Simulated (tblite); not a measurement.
**Run report: C$_{4}$H$_{7}$B, frequency calculation**

System: C$_{4}$H$_{7}$B.
Method: GFN2-xTB harmonic vibrations, gas phase (tblite 0.8.0).

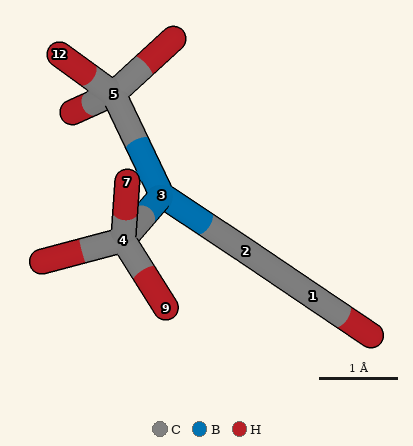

Figure 1. The structure (stick view, seen at a tilt; atoms are numbered from 1 in the order of the input).

The input:
```
{"job": {"kind": "ir", "xc": "GFN2-xTB", "basis": "xTB"}, "charge": 0, "multiplicity": 1}
C      1.615995     2.037771     0.562575
C      0.877343     1.118700     0.311984
B     -0.027621    -0.047401     0.000299
C      0.586990    -1.490665    -0.174056
C     -1.575735     0.214452    -0.167065
H      2.256950     2.843252     0.780081
H      0.088192    -2.208314     0.476035
H      0.420083    -1.845179    -1.191222
H      1.655023    -1.544935     0.022763
H     -1.752487     0.844704    -1.039159
H     -1.977279     0.766958     0.681555
H     -2.166255    -0.690031    -0.289816
```

The first line tells a small driver script what to run in tblite; the rest is the geometry in Å.

Machine: 1 CPU thread, shared host.

Launch command:
```bash
OMP_NUM_THREADS=1 python <driver script> task.json out
```

Log:
```
mode    cm-1     km/mol
  1     -52.3      0.84
  2      57.0      3.62
  3     135.4      0.29
  4     187.0      0.64
  5     269.6      0.03
  6     398.4      4.15
  7     428.9      0.20
  8     656.4      2.27
  9     661.7     18.20
 10     691.4      5.48
 11     716.8      0.27
 12     860.4     35.41
 13     863.4     74.47
 14     870.9     70.23
 15    1131.5    170.63
 16    1184.0    178.54
 17    1379.2     35.82
 18    1385.3     12.14
 19    1483.5      1.19
 20    1485.7      1.19
 21    1487.8      2.26
 22    1493.2      2.37
 23    2197.1     41.07
 24    2997.6      7.87
 25    3001.2     49.39
 26    3016.8     14.47
 27    3018.8     29.00
 28    3038.4     20.42
 29    3040.0     61.66
 30    3358.7      2.23
```

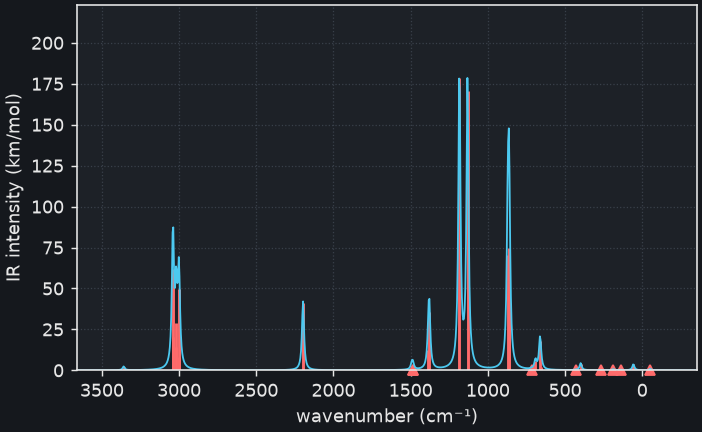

Figure 2. Harmonic infrared spectrum, unscaled: sticks (degenerate modes added up, dark ones marked on the axis) with a Lorentzian envelope of 16 cm⁻¹ full width, scaled to the tallest stick; imaginary modes are drawn at negative wavenumbers. 30 modes from 52i to 3359 cm⁻¹, 1 imaginary beyond 8i (52i cm⁻¹): not a clean minimum; so soft a mode can be a shallow saddle, an incomplete relaxation or noise of the force constants. The strongest line is at 1184 cm⁻¹ (179 km/mol).

Summary:

```json
{"quantity": "outcome", "value": "converged"}
{"quantity": "total energy", "value": "−361.3338 eV"}
{"quantity": "zero-point energy", "value": "59.3210 kcal/mol"}
{"quantity": "peak memory", "value": "0.17 GiB"}
```

The GFN2-xTB harmonic vibrations run behind this (12 atoms in its input) took 0.19 s of wall time on one thread of Arm Neoverse V1. The machine was shared, so the time is rough.
